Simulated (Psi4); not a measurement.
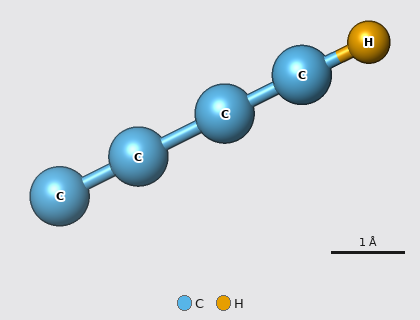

Figure 1. The structure as given in the input (ball-and-stick view, seen at an oblique angle). Bond lengths as drawn: C–C 1.22 to 1.36 Å and C–H 1.06 Å.

# Excited-state calculation, with input and output: C₄H (charge −1)

- system: C₄H, charge −1, SMILES [C-]#CC#C
- method: TDDFT (CAM-B3LYP)/def2-SVP, RKS (Psi4 1.11)

The geometry comes from this level: GFN2-xTB.

Output:
```
Psi4 1.11 release

   => Loading Basis Set <=

    Name: DEF2-SVP
    Role: ORBITAL
    Keyword: BASIS

         ---------------------------------------------------------
                                   SCF
                              RKS Reference
                        1 Threads,   1525 MiB Core
         ---------------------------------------------------------

  ==> Geometry <==

    Molecular point group: c1
    Full point group: C1

    Geometry (in Bohr), charge = -1, multiplicity = 1:

       Center              X                  Y                   Z               Mass
    ------------   -----------------  -----------------  -----------------  -----------------
         C            0.841738967936    -3.015976331285     2.049921685290    12.000000000000
         C            0.315695907936    -1.115308691285     0.763207165290    12.000000000000
         C           -0.256380882064     0.954697308715    -0.654937804710    12.000000000000
         C           -0.797919692064     2.806817878715    -1.904254644710    12.000000000000
         H           -1.228002462064     4.402786078715    -3.023577224710     1.007825032230

  Running in c1 symmetry.

  Rotational constants: A =  12905.77860  B =      0.15676  C =      0.15676 [cm^-1]
  Rotational constants: A = 386905509.02948  B =   4699.52151  C =   4699.47977 [MHz]
  Nuclear repulsion =   70.538694074236517

  Charge       = -1
  Multiplicity = 1
  Electrons    = 26
  Nalpha       = 13
  Nbeta        = 13

  ==> Algorithm <==

  SCF Algorithm Type is PK.
  DIIS enabled.
  MOM disabled.
  Fractional occupation disabled.
  Guess Type is SAD.
  Energy threshold   = 1.00e-06
  Density threshold  = 1.00e-06
  Integral threshold = 1.00e-12

  ==> Primary Basis <==

  Basis Set: DEF2-SVP
    Blend: DEF2-SVP
    Number of shells: 27
    Number of basis functions: 61
    Number of Cartesian functions: 65
    Spherical Harmonics?: true
    Max angular momentum: 2

  ==> DFT Potential <==

   => LibXC <=

    Version 7.1.2

   => Composite Functional: CAM-B3LYP <=

    CAM-B3LYP Hyb-GGA Exchange-Correlation Functional

    Deriv               =              1
    GGA                 =           TRUE
    Meta                =          FALSE

    Exchange Hybrid     =           TRUE
    MP2 Hybrid          =          FALSE

   => Exchange Functionals <=

    0.3500         Becke 88 [omega = 0.3300]
    0.4600   Short-range recipe for B88 functional - erf [omega = 0.3300]

   => Exact (HF) Exchange <=

    0.4600            HF,LR [omega = 0.3300]
    0.1900               HF

   => Correlation Functionals <=

    0.1900   Vosko, Wilk & Nusair (VWN5)
    0.8100   Lee, Yang & Parr

   => LibXC Density Thresholds  <==

    XC_HYB_GGA_XC_CAM_B3LYP:  1.00E-14

   => Molecular Quadrature <=

    Radial Scheme          =       TREUTLER
    Pruning Scheme         =           NONE
    Nuclear Scheme         =       TREUTLER

    Blocking Scheme        =         OCTREE
    BS radius alpha        =              1
    Pruning alpha          =              1
    Radial Points          =             15
    Spherical Points       =             26
    Total Points           =           1905
    Total Blocks           =             28
    Max Points             =            143
    Max Functions          =             61
    Weights Tolerance      =       1.00E-15

  ==> Integral Setup <==

  Using in-core PK algorithm.
   Calculation information:
      Number of atoms:                   5
      Number of AO shells:              27
      Number of primitives:             53
      Number of atomic orbitals:        65
      Number of basis functions:        61

      Integral cutoff                 1.00e-12
      Number of threads:                 1

  Performing in-core PK
  Using 5366658 doubles for integral storage.
  We computed 67392 shell quartets total.
  Whereas there are 71631 unique shell quartets.

  Computing range-separated integrals for PK
  We computed 67392 wK shell quartets total.
  Whereas there are 71631 wK unique shell quartets.

  ==> DiskJK: Disk-Based J/K Matrices <==

    J tasked:                  Yes
    K tasked:                  Yes
    wK tasked:                 Yes
    Omega:               3.300E-01
    Memory [MiB]:             1141
    Schwarz Cutoff:          1E-12

  Cached 100.0% of DFT collocation blocks in 0.003 [GiB].

  Minimum eigenvalue in the overlap matrix is 7.9782384190E-04.
  Reciprocal condition number of the overlap matrix is 1.8347369041E-04.
    Using symmetric orthogonalization.

  ==> Pre-Iterations <==

  SCF Guess: Superposition of Atomic Densities via on-the-fly atomic UHF (no occupation information).

   -------------------------
    Irrep   Nso     Nmo
   -------------------------
     A         61      61
   -------------------------
    Total      61      61
   -------------------------

  ==> Iterations <==

                        Total Energy        Delta E     RMS |[F,P]|

   @RKS iter SAD:  -151.62426547101936   -1.51624e+02   0.00000e+00
   @RKS iter   1:  -152.45087087172445   -8.26605e-01   9.26539e-03 DIIS/ADIIS
   @RKS iter   2:  -152.55317106002951   -1.02300e-01   7.03548e-03 DIIS/ADIIS
   @RKS iter   3:  -152.65783166444231   -1.04661e-01   2.54290e-03 DIIS/ADIIS
   @RKS iter   4:  -152.67176879966922   -1.39371e-02   3.82126e-04 DIIS/ADIIS
   @RKS iter   5:  -152.67201967656823   -2.50877e-04   1.09733e-04 DIIS/ADIIS
   @RKS iter   6:  -152.67204263422354   -2.29577e-05   3.08796e-05 DIIS
   @RKS iter   7:  -152.67204412089862   -1.48668e-06   1.62101e-05 DIIS
   @RKS iter   8:  -152.67204461957846   -4.98680e-07   1.60160e-06 DIIS
   @RKS iter   9:  -152.67204462971353   -1.01351e-08   2.08016e-07 DIIS
  Energy and wave function converged.

  ==> Post-Iterations <==

   Electrons on quadrature grid:
      Ntotal   =   26.0619281539 ; deviation = 6.193e-02

    Orbital Energies [Eh]
    ---------------------

    Doubly Occupied:

       1A    -10.086536     2A    -10.057412     3A    -10.003245
       4A    -10.001272     5A     -0.653672     6A     -0.569096
       7A     -0.460151     8A     -0.395896     9A     -0.205424
      10A     -0.205421    11A     -0.098899    12A     -0.077125
      13A     -0.077118

    Virtual:

      14A      0.245144    15A      0.245253    16A      0.276299
      17A      0.415924    18A      0.440705    19A      0.440753
      20A      0.504795    21A      0.522262    22A      0.649995
      23A      0.718354    24A      0.718398    25A      0.743070
      26A      0.796604    27A      0.796699    28A      0.846186
      29A      0.893505    30A      0.893616    31A      0.997274
      32A      0.997463    33A      1.049137    34A      1.109361
      35A      1.219299    36A      1.293841    37A      1.483663
      38A      1.515887    39A      1.520726    40A      1.547907
      41A      1.733345    42A      1.761252    43A      1.834201
      44A      1.834531    45A      1.880077    46A      1.902149
      47A      2.140876    48A      2.158723    49A      2.178539
      50A      2.179748    51A      2.316510    52A      2.328297
      53A      2.332669    54A      2.662348    55A      2.747873
      56A      2.748025    57A      3.073858    58A      3.407122
      59A      3.407874    60A      3.665450    61A      4.214355

    Final Occupation by Irrep:
              A
    DOCC [    13 ]
    NA   [    13 ]
    NB   [    13 ]

  @RKS Final Energy:  -152.67204462971353

   => Energetics <=

    Nuclear Repulsion Energy =             70.5386940742365169
    One-Electron Energy =                -349.7015780621945851
    Two-Electron Energy =                 142.5001407680218222
    DFT Exchange-Correlation Energy =     -16.0093014097772723
    Empirical Dispersion Energy =           0.0000000000000000
    VV10 Nonlocal Energy =                  0.0000000000000000
    Total Energy =                       -152.6720446297135254

Computation Completed

Properties will be evaluated at   0.000000,   0.000000,   0.000000 [a0]

Properties computed using the SCF density matrix

 Multipole Moments:

 ------------------------------------------------------------------------------------
     Multipole            Electronic (a.u.)      Nuclear  (a.u.)        Total (a.u.)
 ------------------------------------------------------------------------------------

 L = 1.  Multiply by 2.5417464519 to convert [e a0] to [Debye]
 Dipole X            :          0.1382330           -0.6091967           -0.4709636
 Dipole Y            :         -0.4704480            2.1841671            1.7137191
 Dipole Z            :          0.3250176           -1.4999588           -1.1749412
 Magnitude           :                                                    2.1305226

 ------------------------------------------------------------------------------------

	total time  =          3 seconds =       0.05 minutes

******************************************************************************************
**********                               WARNING                                **********
**********       The names of excited state variables changed between 1.5       **********
**********     and 1.6. For a quick solution, remove the symmetry specifier     **********
**********   from the variable name. For full details, see 'Notes on Psivars'   **********
**********                        in the documentation.                         **********
******************************************************************************************

         ---------------------------------------------------------
                         TDSCF excitation energies
         ---------------------------------------------------------

  ==> Options <==

     Residual threshold  : 1.0000e-04
     Initial guess       : denominators
     Reference           : RHF
     Solver type         : RPA (Hamiltonian)

  ==> Requested Excitations <==

      4 singlet states with A symmetry

  ==> Seeking the lowest 4 singlet states with A symmetry

                        Generalized Hamiltonian Solver

  ==> Options <==

    Max number of iterations        = 60
    Eigenvector tolerance           = 1.0000e-04
    Max number of expansion vectors = 800

  => Iterations <=
                              Max[D[value]]     Max[|R|]   # vectors
  HamiltonianSolver iter   1:   2.27984e-01  1.89699e-01     16
  HamiltonianSolver iter   2:   9.91851e-03  3.60218e-02     24
  HamiltonianSolver iter   3:   2.71100e-04  6.97914e-03     32
  HamiltonianSolver iter   4:   9.77312e-06  1.14390e-03     40
  HamiltonianSolver iter   5:   2.61212e-07  2.21091e-04     48
  HamiltonianSolver iter   6:   9.43746e-09  8.05135e-05     50      Converged

******************************************************************************************
**********                               WARNING                                **********
**********  Length-gauge rotatory strengths are **NOT** gauge-origin invariant  **********
******************************************************************************************

                                    Excitation Energy         Total Energy        Oscillator Strength             Rotatory Strength
     #   Sym: GS->ES (Trans)        au              eV              au          au (length)    au (velocity)    au (length)    au (velocity)
    ---- -------------------- --------------- --------------- --------------- --------------- --------------- --------------- ---------------
     1        A->A (1 A)       0.16114         4.38477        -152.51091       0.0000          0.0000         -0.0000         -0.0000
     2        A->A (1 A)       0.16902         4.59936        -152.50302       0.0000          0.0000          0.0000          0.0000
     3        A->A (1 A)       0.16940         4.60952        -152.50265       0.0000          0.0000          0.0000          0.0000
     4        A->A (1 A)       0.21778         5.92622        -152.45426       0.0309          0.0380         -0.0000         -0.0000

Contributing excitations and de-excitations
Only contributions with abs(coeff) > 1.00e-01 will be printed:

Excited State    1 (1 A):   0.16114 au   282.76 nm f = 0.0000
  Sums of squares: Xssq =  1.006418e+00; Yssq =  6.418035e-03; Xssq - Yssq =  1.000000e+00
     12a  ->  15a     0.699504 (48.931%)
     13a  ->  14a    -0.705845 (49.822%)

Excited State    2 (1 A):   0.16902 au   269.57 nm f = 0.0000
  Sums of squares: Xssq =  1.002828e+00; Yssq =  2.827812e-03; Xssq - Yssq =  1.000000e+00
     12a  ->  14a     0.629017 (39.566%)
     12a  ->  15a    -0.318829 (10.165%)
     13a  ->  14a    -0.316008 ( 9.986%)
     13a  ->  15a    -0.628722 (39.529%)

Excited State    3 (1 A):   0.16940 au   268.97 nm f = 0.0000
  Sums of squares: Xssq =  1.002686e+00; Yssq =  2.685955e-03; Xssq - Yssq =  1.000000e+00
     12a  ->  14a     0.317231 (10.064%)
     12a  ->  15a     0.632128 (39.959%)
     13a  ->  14a     0.625832 (39.167%)
     13a  ->  15a    -0.317731 (10.095%)

Excited State    4 (1 A):   0.21778 au   209.21 nm f = 0.0309
  Sums of squares: Xssq =  1.005731e+00; Yssq =  5.731170e-03; Xssq - Yssq =  1.000000e+00
     11a  ->  14a    -0.990864 (98.181%)
     11a  ->  18a     0.115415 ( 1.332%)

******************************************************************************************
**********                               WARNING                                **********
**********       The names of excited state variables changed between 1.5       **********
**********     and 1.6. For a quick solution, remove the symmetry specifier     **********
**********   from the variable name. For full details, see 'Notes on Psivars'   **********
**********                        in the documentation.                         **********
******************************************************************************************
```

Standard output:
```
root 1: 4.3848 eV  f = 0.0000  A
root 2: 4.5994 eV  f = 0.0000  A
root 3: 4.6095 eV  f = 0.0000  A
root 4: 5.9262 eV  f = 0.0309  A
E = -152.67204463
CURRENT ENERGY                                   -152.6720446297
CURRENT REFERENCE ENERGY                         -152.6720446297
DD SOLVATION ENERGY                                 0.0000000000
DFT FUNCTIONAL TOTAL ENERGY                      -152.6720446297
DFT TOTAL ENERGY                                 -152.6720446297
DFT VV10 ENERGY                                     0.0000000000
DFT XC ENERGY                                     -16.0093014098
GRID ELECTRONS ALPHA                               13.0309640769
GRID ELECTRONS BETA                                13.0309640769
GRID ELECTRONS TOTAL                               26.0619281539
NUCLEAR REPULSION ENERGY                           70.5386940742
ONE-ELECTRON ENERGY                              -349.7015780622
PCM POLARIZATION ENERGY                             0.0000000000
PE ENERGY                                           0.0000000000
SCF ITERATION ENERGY                             -152.6720446297
SCF ITERATIONS                                      9.0000000000
SCF TOTAL ENERGY                                 -152.6720446297
TWO-ELECTRON ENERGY                               142.5001407680
XC GRID RADIAL POINTS                              15.0000000000
XC GRID SPHERICAL POINTS                           26.0000000000
XC GRID TOTAL POINTS                             1905.0000000000
```

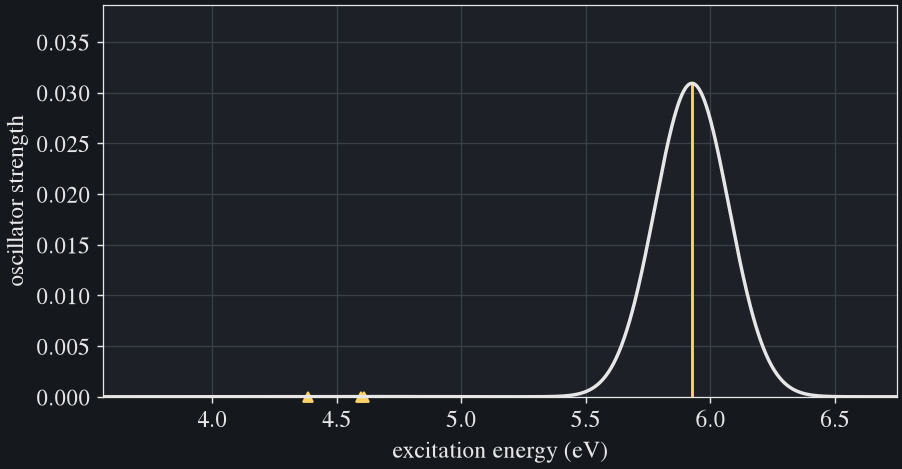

Figure 2. Computed excitations as sticks (degenerate states added up, dark ones marked on the axis), with a Gaussian envelope of 0.35 eV full width at half maximum, scaled to the tallest. Of the 4 states the lowest lies at 4.38 eV (f = 0.000); the strongest line is at 5.93 eV, or 209 nm (f = 0.031).

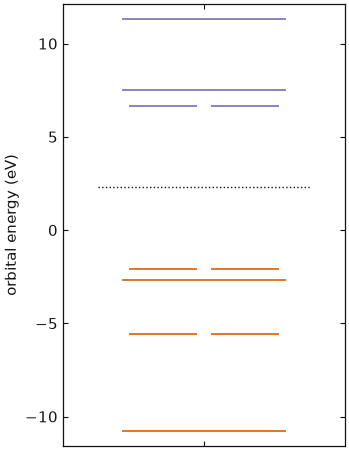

Figure 3. Orbital energies near the frontier; the dotted line parts filled from empty levels, and levels within 0.02 eV of each other stand side by side. Highest filled −2.10 eV, lowest empty 6.67 eV, 8.77 eV apart.

This output came from the following input.

Input file (c4h.py):
```python
import psi4

psi4.set_memory('1600 MB')
psi4.set_num_threads(1)
psi4.set_output_file('psi4.out', False)

molecule = psi4.geometry("""
-1 1
C      1.06671260    -3.82257580     2.60385363
C      0.54066954    -1.92190816     1.31713911
C     -0.03140725     0.14809784    -0.10100586
C     -0.57294606     2.00021841    -1.35032270
H     -1.00302883     3.59618661    -2.46964528
units bohr
symmetry c1
""")

psi4.set_options(dict(basis='def2-SVP', puream=True, scf_type='pk', dft_radial_points=15, dft_spherical_points=26, save_jk=True))

from psi4.driver.procrouting.response.scf_response import tdscf_excitations
e, wfn = psi4.energy('cam-b3lyp', return_wfn=True)
states = tdscf_excitations(wfn, states=4, tda=False)
for k, s in enumerate(states, 1):
    print(f"root {k}: {s['EXCITATION ENERGY'] * 27.211386:.4f} eV  f = {s['OSCILLATOR STRENGTH (LEN)']:.4f}  {s['SYMMETRY']}")
print('E =', round(e, 9))
for k, v in sorted(psi4.core.scalar_variables().items()):
    print(f'{k:45s} {v:18.10f}')
```

Command:
```bash
python c4h.py
```

Results in brief:

```json
{"quantity": "outcome", "value": "converged"}
{"quantity": "total energy", "value": "−152.672045 hartree"}
{"quantity": "basis functions", "value": "61"}
{"quantity": "HOMO", "value": "−2.10 eV"}
{"quantity": "LUMO", "value": "6.67 eV"}
{"quantity": "lowest excitation", "value": "4.38 eV"}
{"quantity": "hardware", "value": "1 thread of AMD EPYC 7571, 12 GiB of memory available, shared host"}
{"quantity": "wall time", "value": "8.1 s"}
{"quantity": "peak memory", "value": "0.24 GiB"}
```

Remarks:

These settings are looser than, or depart from, a standard set-up, so the numbers are not reference values for this system.
